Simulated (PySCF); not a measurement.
**C4H15NOSi3: density, localisation and related maps**

The calculation's input:

```
{"job": {"kind": "nmr", "xc": "PBE0", "basis": "pcSseg-1"}, "charge": 0, "multiplicity": 1}
C     -0.462354     2.938891     0.016441
C      0.302805     1.903991     0.324700
Si     0.211151     0.214407    -0.511513
O     -0.911517    -0.735320     0.178423
C     -2.262845    -0.437287     0.369564
C     -3.042826    -0.427583    -0.936852
N      1.645662    -0.716981    -0.248267
Si     1.467533    -2.327073     0.402640
Si     3.186417     0.015430    -0.559089
H     -1.200478     2.882448    -0.768619
H     -0.393605     3.891360     0.521678
H      1.031367     2.025798     1.118203
H     -0.031914     0.367821    -1.954283
H     -2.358560     0.537050     0.864315
H     -2.659431    -1.209913     1.036644
H     -2.892155    -1.368651    -1.459482
H     -2.694445     0.382518    -1.571551
H     -4.103055    -0.293110    -0.739175
H      2.810121    -2.911586     0.374781
H      0.984096    -2.275899     1.783936
H      0.566625    -3.099380    -0.450855
H      3.808791     0.439328     0.700744
H      2.946057     1.179765    -1.410220
H      4.040825    -0.956260    -1.241143
```

Run with:

```sh
OMP_NUM_THREADS=1 python probes_run.py task.json out
```

Geometry: GFN2-xTB.

Theory: PBE0/pcSseg-1, SCF density, gas phase, non-relativistic (PySCF).

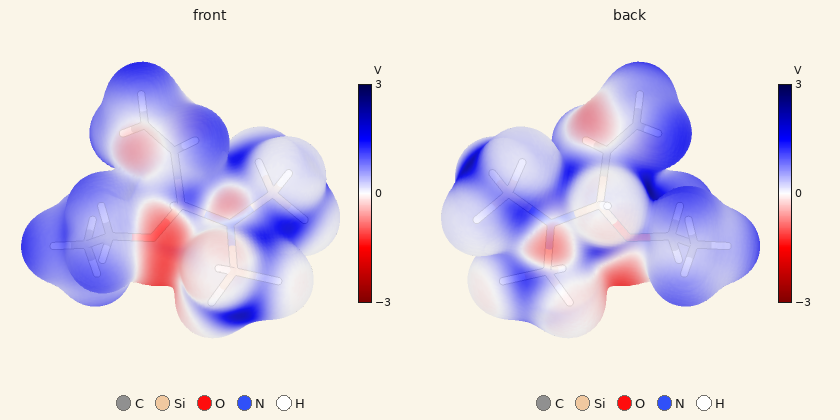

Figure 1. The molecular electrostatic potential painted on the density surface at 0.004 e/bohr³, seen from the front and from behind; red is negative and blue positive.

Question: Where is the surface potential most negative and most positive?

Answer: The most negative region (about −1.1 V) lies over O4, the most positive (about +2.1 V) over Si3, Si8 and Si9. O4 is a likely acceptor of a hydrogen bond.

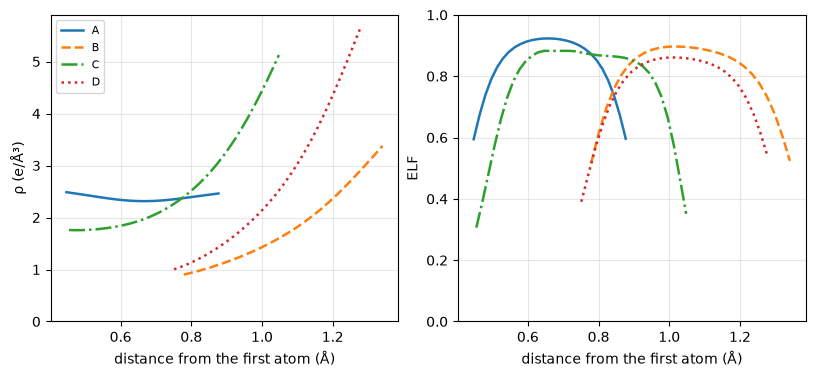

Figure 2. Electron density and ELF along straight lines between neighbouring atoms. The curves leave out the atomic cores.

Question: Which curve belongs to which contact (C–C, C–O, Si–N and Si–O)? The first atom named is at distance zero.

Answer: Curve A: C–C (1.32 Å): the density is about 2.3 e/Å³ at the midpoint; the ELF peaks at about 0.90 between the atoms (a short, multiple covalent bond). Curve B: Si–N (1.73 Å): ρ at the midpoint is about 1.1 e/Å³; the ELF peaks at about 0.90 between the atoms, as expected for a polar covalent bond. Curve C: C–O (1.40 Å): the density is about 2.1 e/Å³ at the midpoint, with its minimum of 1.8 e/Å³ about 0.5 Å from C; the ELF peaks at about 0.90 between the atoms, as expected for a shared but strongly polarised pair. Curve D: Si–O (1.62 Å): the density is about 1.2 e/Å³ at the midpoint; the ELF peaks at about 0.85 between the atoms, as expected for a short, strongly polar bond.

Timing: the PBE0/pcSseg-1 NMR shielding run behind this (24 atoms in its input) took 3.4 min of wall time on one thread of Intel Xeon at 2.5 GHz, with a peak memory of 1.1 GiB. The host was shared, so the time is rough.
